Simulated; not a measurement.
# Sr chain started as a zigzag: one chain at several levels of theory, part 2 of 3

Wanted: the relaxed geometry and the open channels of the Sr chain started as a zigzag, by several methods.

DFT PBE, plane waves, PAW; relaxation of a chain's period (the session's first sound run).

So far. Step 2 (Relaxation of atoms and period, level PBE, cutoff 420 …): The cell's length comes to 4.291 Å with no moment. That is -34 % against the start, more than a small adjustment.

In doubt: warnings of the run leave room for a lower electronic state (steps 4, 6), so energies may not be the lowest and differences between runs may mislead.

## 3. The wire at its relaxed period, level PBE, k-mesh 1×1×19

This step: DFT PBE, plane waves, PAW; channels and complex bands of a perfect chain.

At the relaxed period the Bloch states of the perfect chain are found at each energy: those that move forward count the open channels, and those that decay describe how a disturbance dies away inside the wire itself. An energy step of 0.035 eV is under the 0.039 eV that the program asks for its thermal average at 300 K.

The input, input.yaml:

```yaml
crystal:
  lattice:
    - [13.5, 0.0, 0.0]
    - [0.0, 12.0, 0.0]
    - [0.0, 0.0, 4.2914395423]
  atoms:
    - { symbol: Sr, position: [0.369102743, 0.5, 0.0] }
    - { symbol: Sr, position: [0.630897257, 0.5, 0.5] }
kpoints:
  mp_grid: { grid: [1, 1, 19] }
  band_path: { path: ["Γ", Z], npoints: 60 }
scf:
  occupations: { method: fermi_dirac, width: 0.05 }
hamiltonian:
  xc: pbe
output:
  transmission:
    e_range: [-2, 2]
    de: 0.035
    kmesh: [1, 1]
    reduced_basis: true
    leads: [[0, 0]]
  dos: { projected: true, e_range: [-6, 4] }
  write_potential: true
  write_density: true
  volumetric_format: npy
  elf: true
```

Command:

```console
> dft run input.yaml --threads 4 --pin off --max-ram 16384MiB --backend cpu --events-out ev --progress --plain --runs-dir out
```

Numbers of over 12 decimals in the logs are rounded to 6 here.

Output:

```text
[...]
Crystal: 2 atoms, lattice volume = 695.213 Å³
Basis set: ecut = 420 eV, 13575 PW (Γ)
Bands: 14, of which v1, the nominal top of the filled ones, is band 10 counted from 1 (9 counted from 0)
Symmetry: 8 space group operations
[...]
k-points: 10 of 19
[...]
SCF iter   1: F=—  HF=-7086.410915 eV  |F-HF|=—  |Δ(HF+E_count)|=         —  Δρ=1.16e-3  dr2=5.87e-2  ethr=1.77e-3  ⟨swp⟩=9.3  Hψ=1172  notcnv=0
[...]
SCF iter   7: F=-7086.401825 eV  HF=-7086.401825 eV  |F-HF|=4.07e-8  |Δ(HF+E_count)|=   2.51e-7  Δρ=2.06e-6  dr2=4.67e-8  ethr=5.00e-10  ⟨swp⟩=7.0  Hψ=658  notcnv=0
SCF 1 converged in 7 iterations: F = -7086.401825 eV  dr2 = 4.67e-8
[...]
NSCF: frozen V_eff on 61 k-points
transmission: 6 of 36 steps passed
transmission: 12 of 36 steps passed
[...]
transmission: 36 of 36 steps passed
WARN: The output density's exchange-correlation potential varies sharply where the density is thin. Do not read a vacuum level from v_tot or v_xc, or from such a field of the output density. On a cell that repeats whose density bears no net charge and no dipole along the vacuum's axis use v_es (v_loc + v_h of the components); under efield.dipole_correction with no amplitude use v_es + v_field, which holds any externa [...]
Second SCF, for the conductance: iteration 1, dr2 2.748e-3 eV
Second SCF, for the conductance: iteration 2, dr2 1.754e-4 eV
Second SCF, for the conductance: iteration 3, dr2 7.616e-5 eV
Second SCF, for the conductance: iteration 4, dr2 3.826e-6 eV
Second SCF, for the conductance: iteration 5, dr2 3.495e-7 eV
Second SCF, for the conductance: iteration 6, dr2 6.200e-8 eV
transmission: 6 of 36 steps passed
transmission: 12 of 36 steps passed
[...]
transmission: 36 of 36 steps passed
SCF converged after 7 iterations
Free energy (F): -7086.401825 eV
[...]
Internal energy: -7086.372075 eV  (E = F + TS)
E sigma→0 (E₀):  -7086.386950 eV
Entropy (-TS):   -0.029750 eV (-14.875 meV/atom)
Fermi energy:    -1.016604 eV
[...]
--- Band table (eV; the first three rows and the last of 10) ---
  k-point 0: bands = [... 6 lower, -20.4743, -20.4488, -3.5064, -2.3030, -0.9599, -0.5363, -0.3066, -0.2329]
  k-point 1: bands = [... 6 lower, -20.4761, -20.4513, -3.4762, -2.2700, -0.9508, -0.5295, -0.3049, -0.2133]
  k-point 2: bands = [... 6 lower, -20.4813, -20.4586, -3.3864, -2.1722, -0.9242, -0.5114, -0.3055, -0.1555]
  k-point 9: bands = [... 6 lower, -20.5284, -20.5267, -1.5863, -1.3063, -0.5004, -0.4217, -0.4092, -0.3756]
--- Transmission ---
  basis      : 1421 plane waves across, 6 finite elements along
  points     : 1, standing for a mesh of 1 x 1
  filling    : by a second SCF (6 iterations) under fermi_dirac of width 0.025852 eV on a mesh of 1 x 1 x 44, whose Fermi level is -0.993158 eV
  energies   : 115 from -2.000000 to 1.990000 eV about the Fermi level, 0.035000 eV apart; the leads are filled to 0.000000 eV, and channels, transmission and decay are at -0.005000 eV
  crystal 0  : Sr2, at the sites [0, 0], period 4.2914 Å: whole cells are its period
    offset         : up to 0.0000 Å between an atom of the period and one for which it stands
    filled         : 0.1 meV under the level at which it is neutral
    channels       : 0.000000e0 a spin
    conductance    : 4.6704e13 S/m² at 300 K; may be off by some 0.3 % by where its bands' edges are placed, 0.1 % from the distance to neutral
    slowest decay  : 0.0136 /Å at (0.0000, 0.0000)
```

Wall time 10 min (4 threads of Arm Neoverse N1, shared host); peak memory 1.6 GiB.

This step gave:

| Quantity | Value |
| --- | --- |
| energy at zero smearing | -7086.3869 eV |
| channels at the energy nearest the Fermi level, one spin | 0 |
| conductance of the lead as this run defines it | 0.9765 G₀ |
| slowest decay in the lead at the energy nearest the Fermi level | 0.0136 Å⁻¹ |
| band gap | 0.06268 eV |

Open channels of the lead, one spin against energy, zero at the Fermi level:

| energy (eV) | open channels of the lead, one spin |
| --- | --- |
| -2.0000 | 1 |
| -1.7550 | 1 |
| -1.5100 | 1 |
| -1.2650 | 2 |
| -0.9850 | 2 |
| -0.7400 | 2 |
| -0.4950 | 2 |
| -0.2500 | 2 |
| -0.0050 | 0 |
| 0.2400 | 1 |
| 0.4850 | 4 |
| 0.7650 | 1 |
| 1.0100 | 2 |
| 1.2550 | 4 |
| 1.5000 | 3 |
| 1.7450 | 2 |

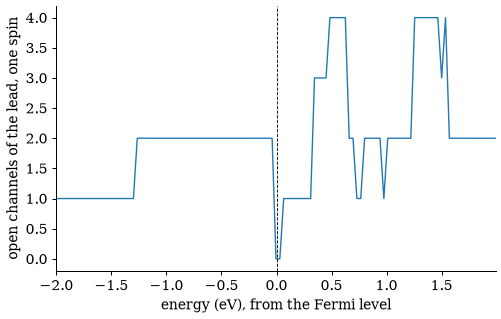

Open channels of the lead, one spin against energy.

The slowest values at each energy, most degenerate partners merged, listed up to 1.5 1/Å. Im kz of the slowest decaying states against energy, zero at the Fermi level:

| energy (eV) | decay 1 (Å⁻¹) | decay 2 (Å⁻¹) | decay 3 (Å⁻¹) | decay 4 (Å⁻¹) |
| --- | --- | --- | --- | --- |
| -2.0000 | 0.345 | 0.798 | 0.825 | 0.866 |
| -1.7550 | 0.282 | 0.762 | 0.793 | 0.834 |
| -1.5100 | 0.196 | 0.726 | 0.759 | 0.786 |
| -1.2650 | 0.687 | 0.722 | 0.734 | 0.763 |
| -0.9850 | 0.641 | 0.666 | 0.676 | 0.715 |
| -0.7400 | 0.596 | 0.597 | 0.632 | 0.671 |
| -0.4950 | 0.511 | 0.548 | 0.582 | 0.623 |
| -0.2500 | 0.394 | 0.494 | 0.525 | 0.565 |
| -0.0050 | 0.0136 | 0.162 | 0.430 | 0.460 |
| 0.2400 | 0.0452 | 0.340 | 0.379 | 0.399 |
| 0.4850 | 0.257 | 0.288 | 0.348 | 0.416 |
| 0.7650 | 0.0349 | 0.0949 | 0.160 | 0.278 |
| 1.0100 | 0.0974 | 0.162 | 0.239 | 0.321 |
| 1.2550 | 0.246 | 0.265 | 0.301 | 0.417 |
| 1.5000 | 0.0463 | 0.147 | 0.213 | 0.280 |
| 1.7450 | 0.111 | 0.171 | 0.252 | 0.264 |

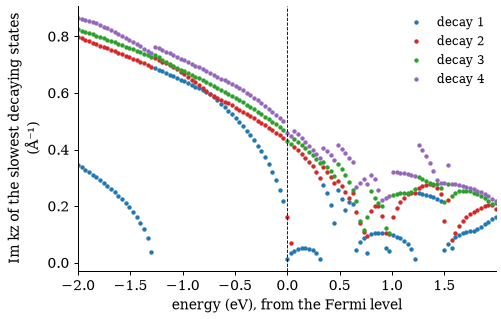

Im kz of the slowest decaying states, plotted against energy.

Electronic bands along the path, in eV, zero at the Fermi level:

| point | band 9 | band 10 | band 11 | band 12 | band 13 | band 14 |
| --- | --- | --- | --- | --- | --- | --- |
| Γ | -2.49 | -1.29 | 0.06 | 0.48 | 0.71 | 0.78 |
| Z | -0.42 | -0.42 | 0.55 | 0.55 | 0.64 | 0.64 |

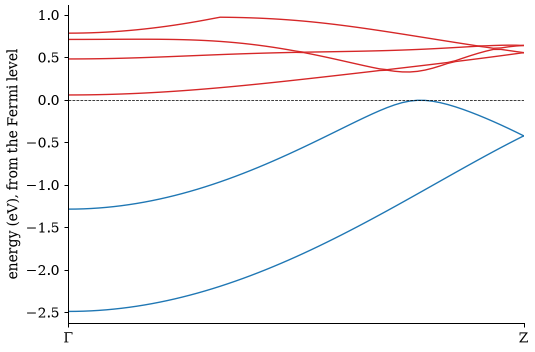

Electronic bands along the path; lines of filled and empty bands in two colours.

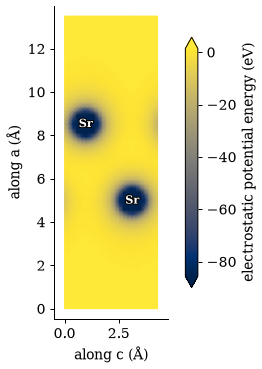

Electrostatic potential energy in the ca plane at fractional y = 0.500, with atoms of Sr within 0.2 Å of it. With pseudopotentials it is smooth inside the atoms' cores, unlike the true potential. The map starts off the cell's origin, so that atoms lie inside it.

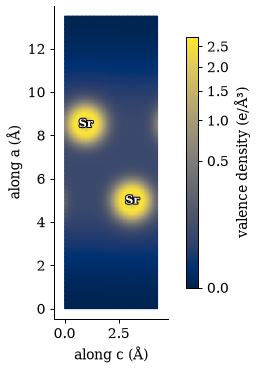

Valence density in the ca plane at fractional y = 0.500, with atoms of Sr within 0.2 Å of it. It is the smooth field of the valence electrons, not physical close to the nuclei. The map starts off the cell's origin, so that atoms lie inside it. The colour scale is stretched toward low values.

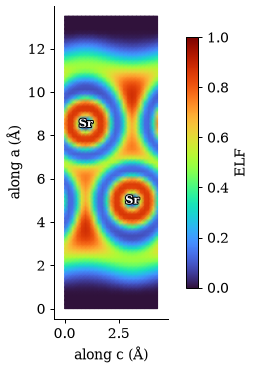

ELF in the ca plane at fractional y = 0.500, with atoms of Sr within 0.2 Å of it. It is the smooth field of the valence electrons, not physical close to the nuclei. The map starts off the cell's origin, so that atoms lie inside it.

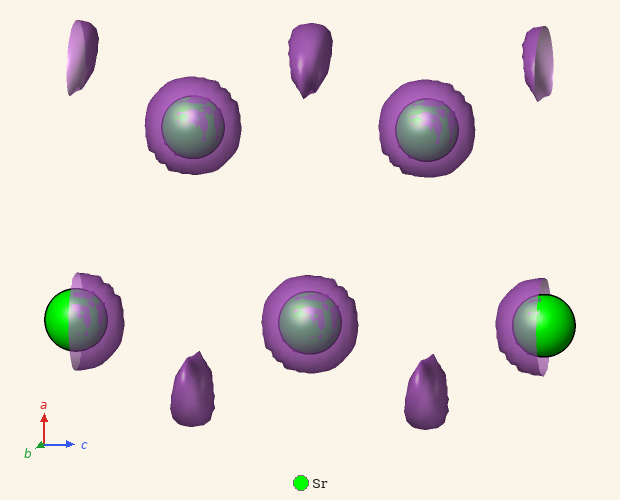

Surface of ELF = 0.8. 1×1×2 cells are drawn.

By hand: the program gives 4.6704 × 10^13 S/m² over the cell's cross-section of 162.00 Å² = 1.620 × 10^-18 m², so one cell conducts 7.566 × 10^-5 S. Divided by G0 = 2e²/h = 7.748 × 10^-5 S this is 0.977 G0, a resistance of 13.2 kΩ.

At the computed energy nearest the Fermi level there are 0 channels a spin, and the thermal average gives 0.977 G₀; the gap is 0.06 eV.

## 4. Relaxation of atoms and period

This step: DFT RPBE, plane waves, PAW; relaxation of a chain's period.

The relaxation is repeated under another functional. RPBE strengthens the exchange enhancement and tends to longer, weaker bonds than PBE.

The input, input.yaml:

```yaml
crystal:
  lattice:
    - [13.5, 0.0, 0.0]
    - [0.0, 12.0, 0.0]
    - [0.0, 0.0, 6.5426416631]
  atoms:
    - { symbol: Sr, position: [0.435578069, 0.5, 0.0], spin: 0.5 }
    - { symbol: Sr, position: [0.564421931, 0.5, 0.5], spin: 0.5 }
magnetization:
  spin_polarized: true
kpoints:
  mp_grid: { grid: [1, 1, 13] }
scf:
  occupations: { method: fermi_dirac, width: 0.05 }
hamiltonian:
  xc: rpbe
relax:
  cell: { fix: [a, b, alpha, beta, gamma] }
  max_steps: 60
```

Output:

```text
[...]
Crystal: 2 atoms, lattice volume = 1059.908 Å³
Basis set: ecut = 420 eV, 20661 PW (Γ), exchange–correlation on 192×162×90 points (8 copies of the dense FFT grid, shifted against one another)
Bands: 15, of which v1, the nominal top of the filled ones, is band 10 counted from 1 (9 counted from 0)
Symmetry: 8 space group operations
[...]
0.000000      -0.004170       0.000000
        0.000000       0.000000       0.007897
  P = ⅓ Tr σ = 0.0153 GPa (0.153 kbar)
--- Relaxed structure (14 steps of the walk, 13 accepted, 1 SCFs on fresh bases) ---
[...]
cell:  # Å, volume = 706.6341 Å³
    - [13.5, 0.0, 0.0]
    - [0.0, 12.0, 0.0]
    - [0.0, 0.0, 4.361939]
  atoms:
    - { symbol: Sr, position: [0.367248, 0.5, 0.0] }
    - { symbol: Sr, position: [0.632752, 0.5, 0.5] }
[key lines of the parts left out:]
SCF converged after 7 iterations
Magnetization: -0.0000 μB (10.0000 up, 10.0000 down)
Free energy (F): -7100.210872 eV
Fermi energy:    -0.935542 eV
```

Run time: 3.2 min. Hardware: 4 threads; peak memory 1.2 GiB; 12 min of CPU time.

The steps of the relaxation:

| step | energy less that of the first step (eV) | largest force component (eV/Å) | pressure (GPa) | volume (Å³) |
| --- | --- | --- | --- | --- |
| 1 | 0.0000 | 0.6729 | 0.21 | 1059.91 |
| 2 | -0.1990 | 0.6092 | 0.16 | 1062.14 |
| 3 | -0.3815 | 0.3002 | 0.06 | 1064.63 |
| 4 | -0.4534 | 0.0779 | -0.01 | 1058.48 |
| 5 | -0.5009 | 0.0434 | -0.07 | 1010.30 |
| 6 | -0.5610 | 0.0928 | -0.10 | 958.25 |
| 7 | -0.6401 | 0.1291 | -0.13 | 907.56 |
| 8 | -0.7346 | 0.1646 | -0.15 | 857.06 |
| 9 | -0.8365 | 0.1943 | -0.16 | 804.62 |
| 10 | -0.9557 | 0.1111 | -0.09 | 753.55 |
| 11 | -0.9973 | 0.0590 | 0.04 | 702.29 |
| 12 | -0.9912 | 0.1030 | 0.00 | 698.37 |
| 13 | -0.9987 | 0.0277 | -0.01 | 713.12 |
| 14 | -0.9996 | 0.0044 | 0.02 | 706.63 |
| 15* | -0.9995 | 0.0044 | 0.02 | 706.63 |

Relaxation steps marked * repeat the geometry before them on a plane-wave basis chosen anew for their cell, so energy and pressure can jump there. Relaxation step 12 was tried and not accepted.

The run keeps the 8 symmetry operations that it works with, so distortions that break them were not tested.

| cell as run | before | after | change |
| --- | --- | --- | --- |
| c (Å) | 6.543 | 4.362 | -33.3 % |

The atoms that moved most (Å, along periodic axes as changes of fractional coordinates times the final cell, across vacuum about the mean position):

| atom | dx | dy | dz | length |
| --- | --- | --- | --- | --- |
| Sr1 | -0.922 | 0.000 | 0.000 | 0.922 |
| Sr2 | 0.922 | 0.000 | 0.000 | 0.922 |

Final coordinates:

```xyz
2
Lattice="13.5000 0.0000 0.0000 0.0000 12.0000 0.0000 0.0000 0.0000 4.3619" Properties=species:S:1:pos:R:3
Sr    4.9579    6.0000    0.0000
Sr    8.5421    6.0000    2.1810
```

The cell's length comes to 4.362 Å, +1.6 % against the first run, with no moment. That is -33 % against the start, more than a small adjustment.

The cell shrank by 33.3 % in its periodic edges. First to last step the energy falls by 1.000 eV, across changes of basis; the largest move, 0.92 Å, is that of Sr1 and 1 other atom alike.

## 5. The wire at its relaxed period, level RPBE, k-mesh 1×1×19

This step: DFT RPBE, plane waves, PAW; channels and complex bands of a perfect chain.

The channels are counted again under RPBE, at the period that it gave.

The input, input.yaml:

```yaml
crystal:
  lattice:
    - [13.5, 0.0, 0.0]
    - [0.0, 12.0, 0.0]
    - [0.0, 0.0, 4.3619390723]
  atoms:
    - { symbol: Sr, position: [0.367248344, 0.5, 0.0] }
    - { symbol: Sr, position: [0.632751656, 0.5, 0.5] }
kpoints:
  mp_grid: { grid: [1, 1, 19] }
  band_path: { path: ["Γ", Z], npoints: 60 }
scf:
  occupations: { method: fermi_dirac, width: 0.05 }
hamiltonian:
  xc: rpbe
output:
  transmission:
    e_range: [-2, 2]
    de: 0.035
    kmesh: [1, 1]
    reduced_basis: true
    leads: [[0, 0]]
  dos: { projected: true, e_range: [-6, 4] }
```

Output:

```text
[...]
Crystal: 2 atoms, lattice volume = 706.634 Å³
Basis set: ecut = 420 eV, 13807 PW (Γ)
Bands: 14, of which v1, the nominal top of the filled ones, is band 10 counted from 1 (9 counted from 0)
Symmetry: 8 space group operations
[...]
k-points: 10 of 19
[...]
k-point 9: bands = [... 6 lower, -20.5773, -20.5771, -1.5338, -1.2479, -0.4145, -0.3991, -0.3409, -0.3364]
--- Transmission ---
  basis      : 1421 plane waves across, 6 finite elements along
  points     : 1, standing for a mesh of 1 x 1
[...]
crystal 0  : Sr2, at the sites [0, 0], period 4.3619 Å: whole cells are its period
[...]
filled         : 0.1 meV under the level at which it is neutral
    channels       : 0.000000e0 a spin
[...]
slowest decay  : 0.0129 /Å at (0.0000, 0.0000)
[key lines of the parts left out:]
SCF converged after 7 iterations
Free energy (F): -7100.210102 eV
Fermi energy:    -0.943237 eV
```

It took 11 min on 4 threads; peak memory 1.6 GiB.

The open channels of the lead, one spin by energy, zero at the Fermi level:

| energy (eV) | open channels of the lead, one spin |
| --- | --- |
| -2.0000 | 1 |
| -1.7550 | 1 |
| -1.5100 | 1 |
| -1.2650 | 2 |
| -0.9850 | 2 |
| -0.7400 | 2 |
| -0.4950 | 2 |
| -0.2500 | 2 |
| -0.0050 | 0 |
| 0.2400 | 1 |
| 0.4850 | 4 |
| 0.7650 | 1 |
| 1.0100 | 2 |
| 1.2550 | 4 |
| 1.5000 | 4 |
| 1.7450 | 2 |

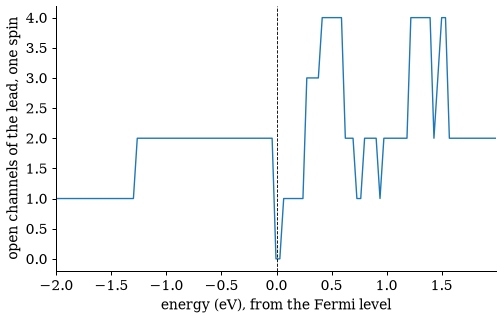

Open channels of the lead, one spin against energy.

At the computed energy nearest the Fermi level there are 0 channels a spin, and the thermal average gives 0.932 G₀; the gap is 0.06 eV.

## 6. Relaxing the period

This step: DFT LDA, plane waves, PAW; relaxation of a chain's period.

The relaxation is repeated under another functional. LDA has no gradient terms and tends to overbind, so it marks the short end of the likely bond lengths.

The input, input.yaml:

```yaml
crystal:
  lattice:
    - [13.5, 0.0, 0.0]
    - [0.0, 12.0, 0.0]
    - [0.0, 0.0, 6.5426416631]
  atoms:
    - { symbol: Sr, position: [0.435578069, 0.5, 0.0], spin: 0.5 }
    - { symbol: Sr, position: [0.564421931, 0.5, 0.5], spin: 0.5 }
magnetization:
  spin_polarized: true
kpoints:
  mp_grid: { grid: [1, 1, 13] }
scf:
  occupations: { method: fermi_dirac, width: 0.05 }
hamiltonian:
  xc: lda
relax:
  cell: { fix: [a, b, alpha, beta, gamma] }
  max_steps: 60
```

Output:

```text
[...]
Crystal: 2 atoms, lattice volume = 1059.908 Å³
Basis set: ecut = 420 eV, 20661 PW (Γ)
Bands: 15, of which v1, the nominal top of the filled ones, is band 10 counted from 1 (9 counted from 0)
Symmetry: 8 space group operations
[...]
k-points: 7 of 13
[...]
Starting moments: Σ|m| = 1 μB on 2 of 2 sites
[...]
0.000000      -0.002477       0.000000
        0.000000       0.000000       0.016216
  P = ⅓ Tr σ = 0.0132 GPa (0.132 kbar)
--- Relaxed structure (15 steps of the walk, 13 accepted, 1 SCFs on fresh bases) ---
[...]
cell:  # Å, volume = 670.0076 Å³
    - [13.5, 0.0, 0.0]
    - [0.0, 12.0, 0.0]
    - [0.0, 0.0, 4.135850]
  atoms:
    - { symbol: Sr, position: [0.372683, 0.5, 0.0] }
    - { symbol: Sr, position: [0.627317, 0.5, 0.5] }
[key lines of the parts left out:]
SCF converged after 7 iterations
Magnetization: -0.0000 μB (10.0000 up, 10.0000 down)
Free energy (F): -6886.286178 eV
Fermi energy:    -1.142632 eV
```

Wall time 2.2 min (4 threads); peak memory 1 GiB; 8.3 min of CPU time.

The steps of the relaxation:

| step | energy less that of the first step (eV) | largest force component (eV/Å) | pressure (GPa) | volume (Å³) |
| --- | --- | --- | --- | --- |
| 1 | 0.0000 | 0.6872 | 0.17 | 1059.91 |
| 2 | -0.1858 | 0.4529 | 0.09 | 1055.49 |
| 3 | -0.3082 | 0.1734 | 0.00 | 1048.38 |
| 4 | -0.3507 | 0.0061 | -0.05 | 1029.99 |
| 5 | -0.4162 | 0.0464 | -0.09 | 976.99 |
| 6 | -0.4513 | 0.1141 | -0.12 | 948.52 |
| 7 | -0.5452 | 0.1413 | -0.15 | 897.67 |
| 8 | -0.6580 | 0.1758 | -0.18 | 846.60 |
| 9 | -0.7797 | 0.2167 | -0.19 | 795.42 |
| 10 | -0.9282 | 0.1540 | -0.15 | 743.76 |
| 11 | -1.0100 | 0.1443 | -0.09 | 695.81 |
| 12 | -0.9811 | 0.4098 | 0.15 | 663.16 |
| 13 | -1.0308 | 0.0712 | -0.01 | 671.43 |
| 14 | -1.0209 | 0.1717 | 0.04 | 680.35 |
| 15 | -1.0329 | 0.0046 | 0.01 | 670.01 |
| 16* | -1.0327 | 0.0046 | 0.01 | 670.01 |

Relaxation steps marked * repeat the geometry before them on a plane-wave basis chosen anew for their cell, so energy and pressure can jump there. Relaxation steps 12, 14 were tried and not accepted.

The run keeps the 8 symmetry operations that it works with, so distortions that break them were not tested.

| cell as run | before | after | change |
| --- | --- | --- | --- |
| c (Å) | 6.543 | 4.136 | -36.8 % |

The atoms that moved most (Å, along periodic axes as changes of fractional coordinates times the final cell, across vacuum about the mean position):

| atom | dx | dy | dz | length |
| --- | --- | --- | --- | --- |
| Sr1 | -0.849 | 0.000 | 0.000 | 0.849 |
| Sr2 | 0.849 | 0.000 | 0.000 | 0.849 |

Final coordinates:

```xyz
2
Lattice="13.5000 0.0000 0.0000 0.0000 12.0000 0.0000 0.0000 0.0000 4.1358" Properties=species:S:1:pos:R:3
Sr    5.0312    6.0000    0.0000
Sr    8.4688    6.0000    2.0679
```

The cell's length comes to 4.136 Å, -3.6 % against the first run, with no moment. That is -37 % against the start, more than a small adjustment.

The cell shrank by 36.8 % in its periodic edges. From the first step to the last the energy fell by 1.033 eV, across changes of basis, and the largest move was 0.85 Å (Sr1 and 1 other atom alike).

(Continued in part 3 of 3.)

[Logs are printed without paths, hosts, clocks, repeated set-up lines and the standing remarks that a program may print on its own settings, such as how far it seeks lower states.]

[Hosts, paths, dates, database ids (printed as entryN), source tags and the programs' standing remarks are cut or masked in the printed files.]
